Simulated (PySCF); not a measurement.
C$_{2}$O$_{2}$P$_{5}$Ta (charge +2)

```xyz
10

Ta    0.0000   -0.1093   -0.0553
P     0.0000    1.8749    1.2202
P    -1.8802    0.6298    1.7806
P    -1.8214   -1.2839    1.0159
P     1.8214   -1.2839    1.0159
P     1.8802    0.6298    1.7806
C     1.4554   -0.1221   -1.9034
O     2.2038   -0.1066   -2.7398
C    -1.4554   -0.1221   -1.9034
O    -2.2038   -0.1066   -2.7398
```

Core potentials replace the inner electrons of Ta.

Theory: RKS r2SCAN, Ta def2-SVP with ECP60, P def2-SVP, C def2-SVP, O def2-SVP; non-relativistic Hamiltonian with scalar-relativistic core potentials where named; density fitting in PySCF.

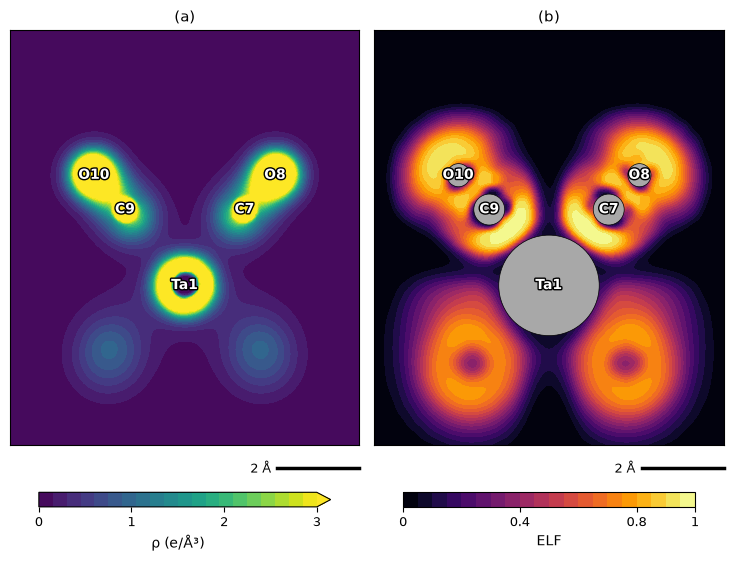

Figure 1. (a) electron density; (b) ELF on the plane of atoms C7, Ta1 and C9. Grey discs cover the atomic cores in the ELF map.

Question: What do the fields say about this system?

Answer:
- Atoms in the plane: Ta, C and O.
- C–O (1.12 Å): the density is about 4.1 e/Å³ at the midpoint; the ELF peaks at about 0.85 between the atoms; a multiple bond.
- C–Ta (2.35 Å): ρ at the midpoint is about 0.43 e/Å³; the ELF peaks at about 1 in the valence shell of C, 0.7 Å from its nucleus, and is about 0.20 at the midpoint.
- The ELF also peaks beside O10 and O8, away from the bonds: lone-pair regions.

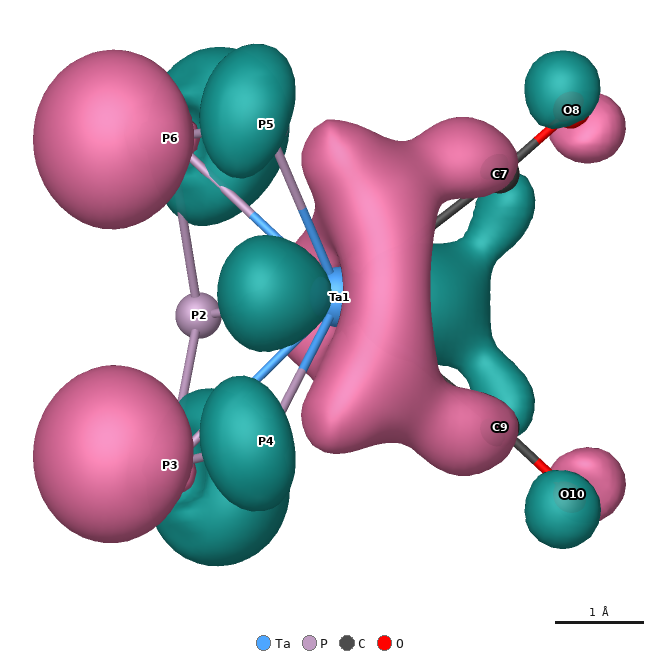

Figure 2. One frontier orbital at ±0.1 Å⁻³ᐟ² (teal and pink are the two phases), seen across its widest extent.

Question: Which orbital is it: HOMO or LUMO?

Answer: The LUMO, at −13.72 eV. By Hirshfeld shares it lies mainly on Ta1 (about 25 %), P3 (about 20 %), P6 (about 20 %), P4 (about 5 %) and P5 (about 5 %).

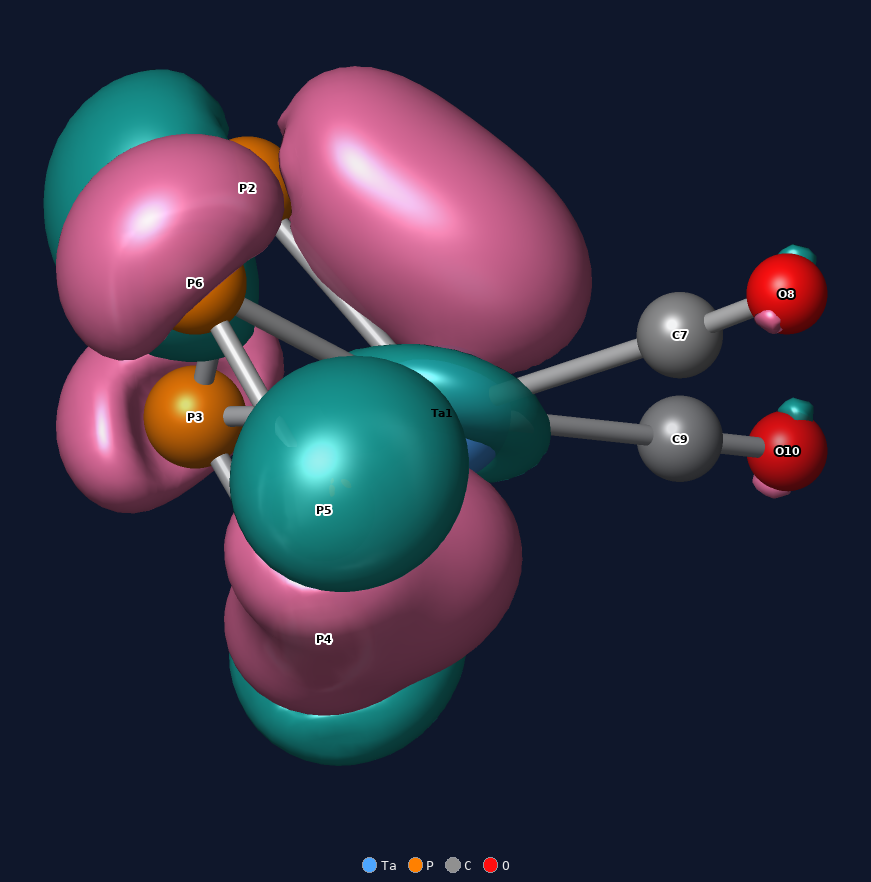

Figure 3. The HOMO−1 at ±0.1 Å⁻³ᐟ² (teal and pink are the two phases), seen from one side.

Question: Describe this orbital and give its energy.

Answer: By Hirshfeld shares it lies mainly on Ta1 (about 30 %), P2 (about 25 %), P4 (about 15 %), P5 (about 15 %), P3 (about 10 %) and P6 (about 10 %). Its energy is −15.90 eV.

Time and hardware: a run of the PySCF calculation behind this (10 atoms in its input) needed 74 s of wall time on 4 threads of Arm Neoverse V1. The host was shared, so the time is rough.
